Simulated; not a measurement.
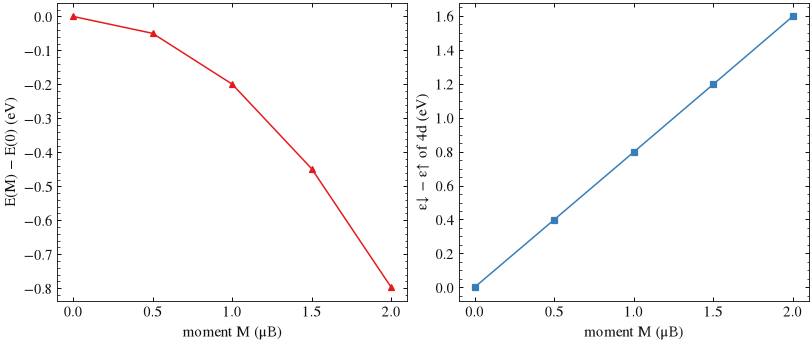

For Ag³⁺ in [Kr] 4d8, the spin moment of the 4d shell is fixed at a series of values. Theory: non-relativistic Kohn-Sham, PBE, spin-polarised, spherical densities, point nucleus (computed with the in-house radial solver). The plot shows the energy and the exchange splitting.

### What is the spin-polarisation energy, and which exchange integral follows?

The energy falls with the moment, to −0.797 eV at M = 2 μB, the largest moment run, in line with Hund's first rule (at fractional spins the functional's fractional-spin error adds to the fall). A fit E = −I M²/4 gives an exchange integral I of about 0.80 eV, and the exchange splitting grows nearly in proportion to M, to 1.60 eV (0.80 eV per μB).

Time and hardware: 5 timed runs behind this took 0.14 to 0.15 s of wall time each (median 0.14 s), on one thread (processor not recorded).
